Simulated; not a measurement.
Two G0W0 runs on GaS/GaS (GaSe type bilayer).

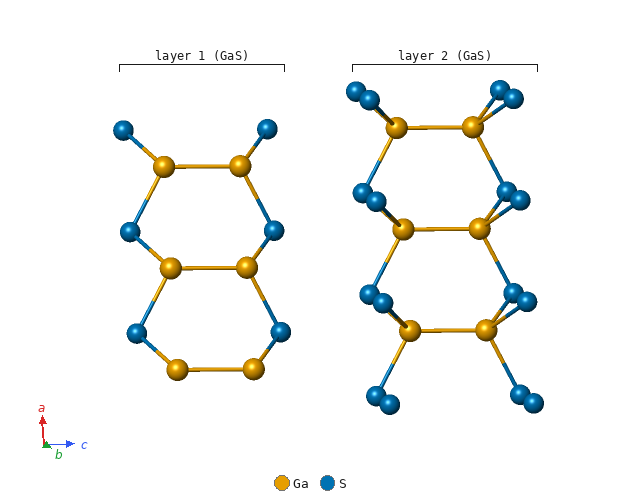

The structure (gallium orange, sulfur blue). Bonds to atoms that aren't drawn are left out. 3×1×1 cells are drawn. Some periodic images of atoms are drawn too.

The cell holds 8 atoms: 4 Ga and 4 S. Its edges and angles: a = 3.593 Å, b = 3.593 Å, c = 47.900 Å, α = 90.0°, β = 90.0°, γ = 120.0°. Regions: layer 1 (GaS), 4 atoms (2 Ga and 2 S); layer 2 (GaS), 4 atoms (2 Ga and 2 S). Vacuum lies along c.

```xyz
8
Lattice="3.5934 0.0000 0.0000 -1.7967 3.1120 0.0000 0.0000 0.0000 47.9000" Properties=species:S:1:pos:R:3
Ga    0.0000    2.0747   21.3272
Ga    0.0000    2.0747   18.8778
S     1.7967    1.0373   22.4139
S     1.7967    1.0373   17.7864
Ga    1.7967    1.0373   29.0223
Ga    1.7967    1.0373   26.5730
S     0.0000    0.0000   30.1136
S     0.0000    0.0000   25.4857
```

The structure was relaxed with PBE-D3(BJ). The runs that relaxed it are not among those shown.

The first (start PBE, 6×6×1 mesh, 496 empty bands, screening to 55 eV, PAW set soft_1 files; 4 threads of Arm Neoverse N1, shared host) gave, on its mesh: starting gap 2.10 eV, G0W0 gap 3.06 eV, mean of 1 + 4πα/V (set by the cell height) 2.37, 19 min.

The second gave: starting gap 2.10 eV, G0W0 gap 2.98 eV, mean of 1 + 4πα/V (set by the cell height) 2.38, 4.4 min.

**Question.** What was changed in the input? Choose among start, files, mesh, bands and cutoff, frequency model or another key.

Changed: empty bands from 496 to 199 and screening cutoff (eV) from 55.0 to 30. The starting gap stayed, which rules out the functional and points to the GW step. Other changes could give like numbers; this is the one that was made.

Limits: not at the basis limit; coarse mesh for a sheet; no spin-orbit coupling.

[Paths, hosts, dates, memory and timing lines, banners, echoed tables and standing remarks are left out of the program output.]

[Logs are printed without paths, hosts, clocks, repeated set-up lines and the standing remarks that a program may print on its own settings, such as how far it seeks lower states.]

[Runs of the session that timed out or met a known fault of the program may be left out.]

[Cells called generated may have been cut or substituted from an entry of the Crystallography Open Database or the Materials Project.]

[Hosts, paths, dates, database ids (printed as entryN), source tags and the programs' standing remarks are cut or masked in the printed files.]
